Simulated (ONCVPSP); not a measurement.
# An ONCV potential for Cu, from input to tests

Do these settings give a usable potential? It is generated, then checked for transferability, scattering, ghosts and hardness.

Program: ONCVPSP 4.0.1.1 (patched build). Reference atom: LDA (Perdew-Wang 92), scalar-relativistic, spherical and spin-unpolarised. All values are calculated.

**1. The design**

The settings as typed:

```json
{
  "element": "copper (Cu, Z = 29)",
  "type": "optimised norm-conserving Vanderbilt (ONCV)",
  "frozen core": "[Ne]",
  "valence charge": "19",
  "reference configuration": "3s2 3p6 3d10 4s1",
  "partial waves": "3s+4s: rc 0.95 bohr, ncon 3, nbas 7, qcut 16.6 1/bohr, 2 projectors; 3p: rc 0.90 bohr, ncon 5, nbas 9, qcut 13.2 1/bohr, 3 projectors, debl 0.4 Ha; 3d: rc 0.80 bohr, ncon 4, nbas 8, qcut 23 1/bohr, 2 projectors, debl 1.8 Ha",
  "local potential": "polynomial inside 0.65 bohr (lpopt 2, dvloc0 0 Ha)",
  "core correction": "not asked for"
}
```

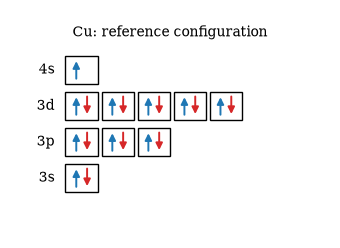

The outer shells as boxes. The arrows follow Hund's rule for the drawing; the calculation itself is spin-unpolarised.

The nodes and maxima of the atom's own shells, from an earlier all-electron run, set the scale for the radii.

All-electron outer shells of the reference configuration (LDA (PZ), scalar-relativistic, ld1.x):

```csv
shell,level (eV),outermost node (bohr),outermost maximum (bohr)
2p,-916.44,–,0.16
3s,-114.15,0.29,0.61
3p,-72.03,0.26,0.62
3d,-5.32,–,0.60
4s,-4.87,0.89,2.24
4p,-0.79,0.98,3.52
```

**2. Generating the potential**

The input, Cu.dat:

```
# ATOM AND REFERENCE CONFIGURATION
# atsym  z   nc   nv     iexc    psfile
  Cu 29.00    3    4  -001012      upf
#
#   n    l    f
    1    0    2.00
    2    0    2.00
    2    1    6.00
    3    0    2.00
    3    1    6.00
    3    2   10.00
    4    0    1.00
#
# PSEUDOPOTENTIAL AND OPTIMIZATION
# lmax
    2
#
#   l,   rc,      ep,       ncon, nbas, qcut
    0    0.95    0.00    3    7   16.60
    1    0.90    0.00    5    9   13.20
    2    0.80    0.00    4    8   23.00
#
# LOCAL POTENTIAL
# lloc, lpopt,  rc(5),   dvloc0
    4    2    0.65    0.00
#
# VANDERBILT-KLEINMAN-BYLANDER PROJECTORs
# l, nproj, debl
    0    2    2.90
    1    3    0.40
    2    2    1.80
#
# MODEL CORE CHARGE
# icmod, fcfact, rcfact
    0    0.00    0.00
#
# LOG DERIVATIVE ANALYSIS
# epsh1, epsh2, depsh
   -6.00    5.00    0.04
#
# OUTPUT GRID
# rlmax, drl
    6.00    0.01
#
# TEST CONFIGURATIONS
# ncnf
    4
# nvcnf
#   n    l    f
    4
    3    0    2.00
    3    1    6.00
    3    2   10.00
    4    0    0.00
#
    4
    3    0    2.00
    3    1    6.00
    3    2    9.00
    4    0    0.00
#
    4
    3    0    2.00
    3    1    6.00
    3    2    8.00
    4    0    0.00
#
    4
    3    0    2.00
    3    1    6.00
    3    2    7.00
    4    0    0.00
#
```

Run with:

```sh
$ oncvpsp.x < Cu.dat > Cu.out
```

The output, Cu.out (without the consistency checks and plot data):

```text
ONCVPSP  (Optimized Norm-Conservinng Vanderbilt PSeudopotential)
scalar-relativistic version 4.0.1.1, modified

#   n    l    f        energy (Ha)
    1    0    2.00    -3.2461996E+02
    2    0    2.00    -3.8968717E+01
    2    1    6.00    -3.3678021E+01
    3    0    2.00    -4.1949477E+00
    3    1    6.00    -2.6471307E+00
    3    2   10.00    -1.9566612E-01
    4    0    1.00    -1.7853985E-01

Reference configufation results
  iterations    39
  all-electron total energy (Ha)   -1.65226354D+03

Begin loop to  construct optimized pseudo wave functions
and semi-local pseudopoentials for all angular momenta

Calculating optimized projector #   1

 for l=   0

    Fraction of norm inside rc  0.825136
    Optimizing pswf for qcut=  16.62 a_B^-1,  ecut= 138.06 Ha
    Residual kinetic energy error=  1.61D-08 Ha

    Energy error per electron        Cutoff
         Ha          eV             Ha
         0.01000     0.27211       66.90
         0.00100     0.02721       84.75
         0.00010     0.00272       99.81
         0.00001     0.00027      113.00

Calculating optimized projector #   2

 for l=   0

    Fraction of norm inside rc  0.022933
    Optimizing pswf for qcut=  16.62 a_B^-1,  ecut= 138.06 Ha
    Residual kinetic energy error=  1.52D-09 Ha

    Energy error per electron        Cutoff
         Ha          eV             Ha
         0.01000     0.27211       42.95
         0.00100     0.02721       65.24
         0.00010     0.00272       83.74
         0.00001     0.00027       99.12

WARNING wellstate: negative energy specified for n= 4 l=  1
WARNING scattering state with energy  0.25000000
WARNING will be used for the first projector

   Wellstate for l =  1  n =  4
     eigenvalue =   0.2500
     asymptotic potential =   0.7500
     half-point radius =  3.4766

   Wellstate for l =  1  n =  5
     eigenvalue =   0.6500
     asymptotic potential =   1.1500
     half-point radius =  5.5385

Calculating optimized projector #   1

 for l=   1

    Fraction of norm inside rc  0.730752
    Optimizing pswf for qcut=  13.21 a_B^-1,  ecut=  87.25 Ha
    Residual kinetic energy error=  7.05D-05 Ha

    Energy error per electron        Cutoff
         Ha          eV             Ha
         0.01000     0.27211       33.76
         0.00100     0.02721       55.08
         0.00010     0.00272       83.06
         0.00001     0.00027      290.31

Calculating optimized projector #   2

 for l=   1

    Fraction of norm inside rc  0.034445
    Optimizing pswf for qcut=  13.21 a_B^-1,  ecut=  87.25 Ha
    Residual kinetic energy error=  7.43D-06 Ha

    Energy error per electron        Cutoff
         Ha          eV             Ha
         0.01000     0.27211       25.05
         0.00100     0.02721       34.77
         0.00010     0.00272       60.09
         0.00001     0.00027       84.95

Calculating optimized projector #   3

 for l=   1

    Fraction of norm inside rc  0.019701
    Optimizing pswf for qcut=  13.21 a_B^-1,  ecut=  87.25 Ha
    Residual kinetic energy error=  4.85D-06 Ha

    Energy error per electron        Cutoff
         Ha          eV             Ha
         0.01000     0.27211       22.79
         0.00100     0.02721       33.10
         0.00010     0.00272       43.97
         0.00001     0.00027       81.08

   Wellstate for l =  2  n =  4
     eigenvalue =   1.6043
     asymptotic potential =   2.1043
     half-point radius =  2.3802

Calculating optimized projector #   1

 for l=   2

    Fraction of norm inside rc  0.451480
    Optimizing pswf for qcut=  22.98 a_B^-1,  ecut= 264.08 Ha
    Residual kinetic energy error=  1.46D-05 Ha

    Energy error per electron        Cutoff
         Ha          eV             Ha
         0.01000     0.27211      138.46
         0.00100     0.02721      173.47
         0.00010     0.00272      203.07
         0.00001     0.00027      527.51

Calculating optimized projector #   2

 for l=   2

    Fraction of norm inside rc  0.103143
    Optimizing pswf for qcut=  22.98 a_B^-1,  ecut= 264.08 Ha
    Residual kinetic energy error=  1.41D-08 Ha

    Energy error per electron        Cutoff
         Ha          eV             Ha
         0.01000     0.27211      122.98
         0.00100     0.02721      160.09
         0.00010     0.00272      191.38
         0.00001     0.00027      216.18

Construct Vanderbilt / Kleinmman-Bylander projectors

B matrix Hermiticity error, ll=   0
   1   2    4.5016E-04

  Orthonormal projector coefficients  2.7094E+01  1.4468E+00

B matrix Hermiticity error, ll=   1
   1   2    3.5564E-04
   1   3   -3.1465E-04
   2   3    1.0631E-05

  Orthonormal projector coefficients  1.5511E+02  6.2166E+00  1.6483E+00

B matrix Hermiticity error, ll=   2
   1   2    2.7617E-04

  Orthonormal projector coefficients -3.0480E+01 -5.6554E+00

Pseudoatom total energy -196.550785

Diagnostic tests using Vanderbilt-Kleinman-Bylander pseudopotentials
  1 or more projectors used as specified by nproj input data

   l    rcore       rmatch      e in        delta e   norm test  slope test

   0   0.9503571   0.9792120  -4.1949477  -0.0000095   1.0002321   1.0002523
   0   0.9503571   0.9792120  -0.1785398   0.0000105   1.0001416   1.0000991

   1   0.9005441   0.9278866  -2.6471307  -0.0000266   1.0002080   1.0002622
   1   0.9005441   0.9278866   0.2500000   0.0000646   1.0004767   1.0004767
   1   0.9005441   0.9278866   0.6500000   0.0000740   1.0005049   1.0005049

   2   0.8037914   0.8281963  -0.1956661   0.0000135   1.0001497   1.0001045
   2   0.8037914   0.8281963   1.6043339  -0.0000401   1.0004156   1.0004156

 Testing for bound ghosts
   n   l    E NL Schr. Eq   E Basis Diag.   E Cutoff

   1   0       -4.194957       -4.194831    209.10
   2   0       -0.178529        0.365883    209.10

   2   1       -2.647157       -2.645835    616.53

   3   2       -0.195653       -0.125635    532.09

 Testing for highly-localized positive-energy ghosts
       l    <radius>/rc     E Basis Diag.   E Cutoff

       1        0.690911      553.926888    616.53  WARNING - GHOST(+)

Test configuration 0

   n   l     f        eae           eps        diff
   1   0  2.0000 -324.61996195
   2   0  2.0000  -38.96871653
   2   1  6.0000  -33.67802090
   3   0  2.0000   -4.19494765   -4.19495713   -9.48D-06
   3   1  6.0000   -2.64713068   -2.64715732   -2.66D-05
   3   2 10.0000   -0.19566612   -0.19565264    1.35D-05
   4   0  1.0000   -0.17853985   -0.17852938    1.05D-05

    Total energies and differences
      AE_ref= -1.65226354D+03  AE_tst= -1.65226354D+03  dif=  0.00D+00
      PS_ref= -1.96550785D+02  PS_tst= -1.96550785D+02  dif= -7.11D-13
      PSP excitation error=  7.11D-13

Test configuration 1

psatom: WARNING lschvkbb convergence error n,l,iter=   3   2  31
ea(ii),et,emin,emax -3.484778E-01 -3.833256E-01 -3.833256E-01 -3.833256E-01
run_config: WARNING for fully non-local PS atom, stg. 1
 WARNING no output for configuration 2

Test configuration 2

   n   l     f        eae           eps        diff
   1   0  2.0000 -325.56606652
   2   0  2.0000  -39.91728589
   2   1  6.0000  -34.62600406
   3   0  2.0000   -5.13741963   -5.13757581   -1.56D-04
   3   1  6.0000   -3.58579148   -3.58595701   -1.66D-04
   3   2  9.0000   -1.10195248   -1.10196625   -1.38D-05

    Total energies and differences
      AE_ref= -1.65226354D+03  AE_tst= -1.65115671D+03  dif=  1.11D+00
      PS_ref= -1.96550785D+02  PS_tst= -1.95443927D+02  dif=  1.11D+00
      PSP excitation error= -2.87D-05

Test configuration 3

psatom: WARNING lschvkbb convergence error n,l,iter=   3   2   3
ea(ii),et,emin,emax -1.956526E-01 -2.152179E-01 -2.152179E-01 -2.152179E-01
run_config: WARNING for fully non-local PS atom, stg. 1
 WARNING no output for configuration 4

Test configuration 4

psatom: WARNING lschvkbb convergence error n,l,iter=   3   2   3
ea(ii),et,emin,emax -1.956526E-01 -2.152179E-01 -2.152179E-01 -2.152179E-01
run_config: WARNING for fully non-local PS atom, stg. 1
 WARNING no output for configuration 5
```

It took 6.3 s on 1 thread of Neoverse-N1, shared host.

The projector energies used in the p channel were -2.647, 0.250, 0.650 Ha; the program set a typed value aside.

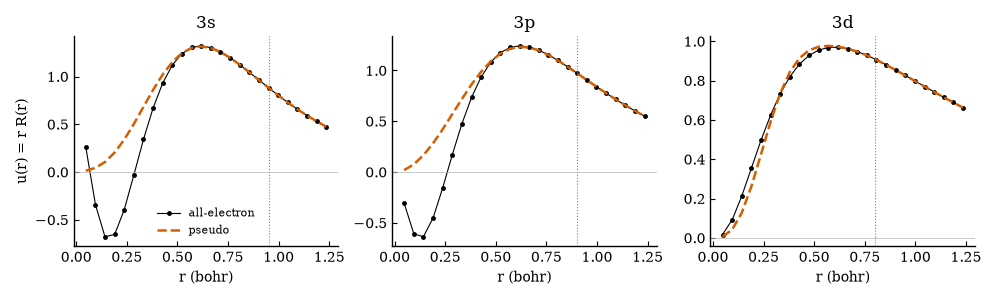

Bound waves of the atom and their pseudo partners (3s, 3p, 3d), with the matching radii dotted. The curves join 26 sampled radii, too few to resolve the innermost nodes.

**3. The configuration tests of the same run**

3 tests gave no usable energy difference (3s2 3p6 3d10 4s0; 3s2 3p6 3d8 4s0; 3s2 3p6 3d7 4s0).

The tests as a table, with energies relative to 3s2 3p6 3d10 4s1.

```tsv
valence configuration	charge	ΔE all-electron (eV)	error AE − PS (meV)
3s2 3p6 3d9 4s0	+2	30.118	-0.8
```

**4. Does it scatter like the atom?**

Taken from the files of the generation run. The phase is arctan(r·R′/R) of the radial function R, unwrapped, with energies in Ha. A pole is an energy at which the radial function vanishes at the test radius. The pseudo phase is shifted by a multiple of π to meet the all-electron one at the reference energy. Levels narrower than the energy grid can be missing from the poles. The last column is the largest difference on the grid between −0.5 and +0.5 Ha.

| channel | radius (bohr) | reference (Ha) | poles AE | poles PS | window around the reference with phases within 0.05 rad (Ha) | largest difference near zero (rad) |
| --- | --- | --- | --- | --- | --- | --- |
| s | 0.96 | -0.18 | -1.50 | -1.50 | the whole range | 0.000 |
| p | 0.91 | -2.65 | 0.94 | 0.94 | the whole range | 0.000 |
| d | 0.81 | -0.20 | 4.36 | 4.36 | the whole range | 0.000 |

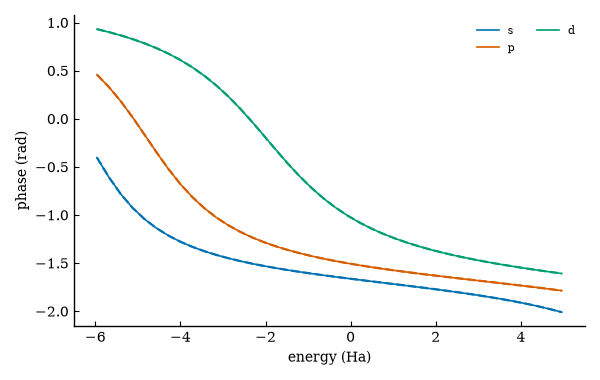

Phases by channel: all-electron solid, pseudo dashed.

**5. Plane-wave cutoff and ghosts**

From the same output: the cutoffs (Ha) at which the residual kinetic energy of the hardest occupied pseudo-wave falls to 1 and 0.1 mHa per electron are 173 Ha and 203 Ha.

The program's own ghost test: no bound ghost flagged; GHOST(+) flagged for p at 15073.1 eV.

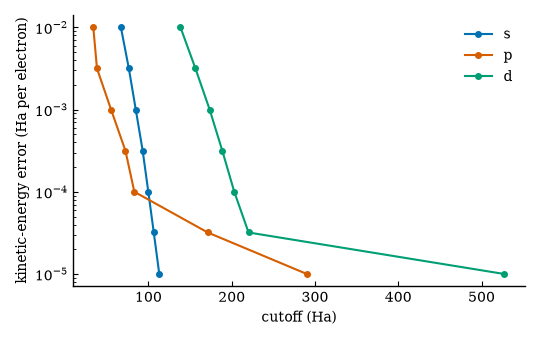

Convergence profile of the first projector's wave in each channel.

**6. Summary of results**

| quantity | value |
| --- | --- |
| cutoffs for 1 and 0.1 mHa per electron, occupied waves | 173 Ha and 203 Ha |
| bound ghosts | none found |
| GHOST(+) flags | none at low energy (1 near or above the test basis's cutoff) |
| largest test error (AE − PS) | -0.8 meV, for 3s2 3p6 3d9 4s0 (3 tests unsolved) |
| largest phase difference near zero energy, channels read | 0.000 rad |
| projector energies reset by the program | p: -2.647, 0.250, 0.650 Ha |

What this shows: The worst unpolarised test, 3s2 3p6 3d9 4s0, is off by 0.8 meV on 30.1 eV; by total energies transferability rates as very good where solved. Of the tests 3 gave no usable energy difference, which is a warning in itself. The potential is very hard: the looser tolerance needs 173 Ha. At the looser tolerance the 3d wave is the slowest; 3s needs 85 Ha. No bound ghost shows below the valence levels. Near zero energy the phases of the channels with partial waves agree within 0.001 rad. These are tests on the free atom; a crystal test is still owed.
